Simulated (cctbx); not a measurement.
# What bonding does to the structure factors of K₂Te

K₂Te (space group Fm3̄m, No. 225), a = 8.230 Å. Static structure factors of the conventional cell, from a density by PBE in GPAW (a 450 eV cutoff and 5 × 5 × 5 k-points), are set against those of free spherical atoms at the same places. The geometry is the one relaxed with PBE.

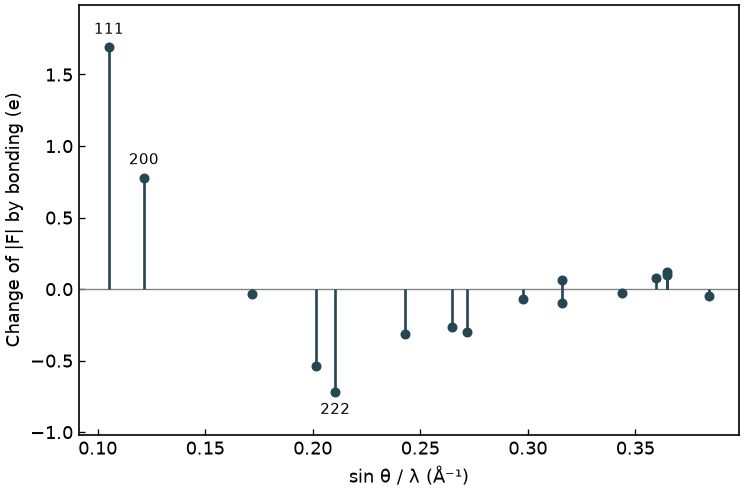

Among the reflections shown the largest change is on 111: |F| goes from 191.43 to 193.12 e, a change of +0.9 %. Past 0.24 Å⁻¹ no reflection shown changes by more than 0.32 e. Bonding rearranges the outer electrons, which are spread out and therefore scatter to small angles alone.

Values given without a source come from calculations.

Wall times in the study that this comes from, which may hold more runs than are used here (K2Te), all on 1 thread of Intel Xeon at 2.80GHz (Skylake/Cascade Lake), shared host:

| program | run | level | atoms | k-mesh | cutoff | wall time |
| --- | --- | --- | --- | --- | --- | --- |
| GPAW | SCF and density | PBE | 3 | 5×5×5 | 450 eV | 24 s |
| cctbx | structure factors | – | – | – | – | 0.57 s |

Each time is that of one step. Some steps read the files of earlier runs, which need not all be listed here.
